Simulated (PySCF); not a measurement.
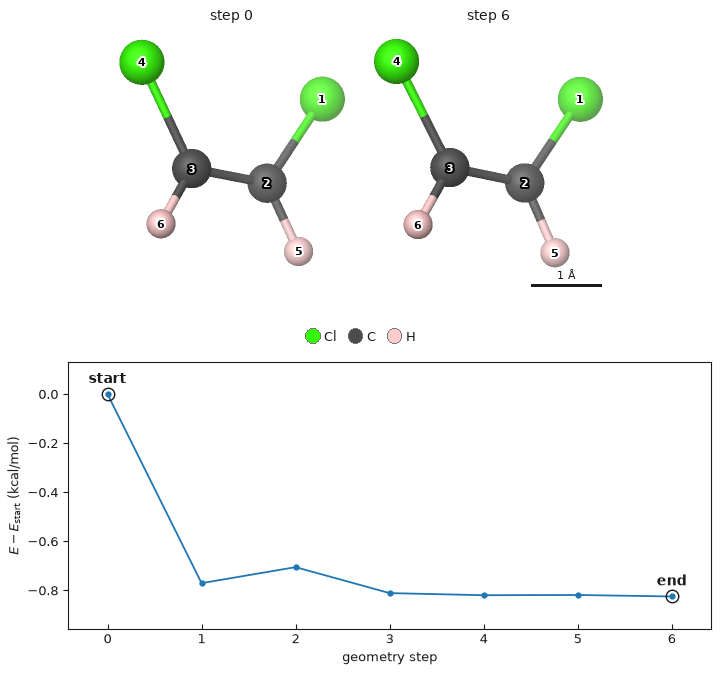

First and last geometry of a relaxation of C2H2Cl2, with the history of the run. A ball-and-stick model, seen from a free direction.

The start comes from GFN2-xTB. Its atoms were then displaced at random by about 0.01 Å.

Method: PySCF 2.14.0, density-fitted response routines, PBE0-D3(BJ)/def2-SVP geometry optimisation, gas phase. 

Question: Read the history and describe the run.

Answer: It converged. Over 6 geometry steps the energy falls by 0.82 kcal/mol. Cl4 moves most after the best rigid fit: 0.044 Å. By element the largest moves are Cl 0.044 Å, H 0.025 Å, C 0.025 Å. Some distances before and after: C3–H6 1.063 → 1.092 Å, C3–Cl4 1.690 → 1.712 Å, C2–H5 1.082 → 1.092 Å, C2–C3 1.340 → 1.334 Å. Bond angles that change, for instance: C2–C3–Cl4 122.1° → 124.5°. Cost: 9.8 s on 1 thread of Arm Neoverse V2, on a shared host.
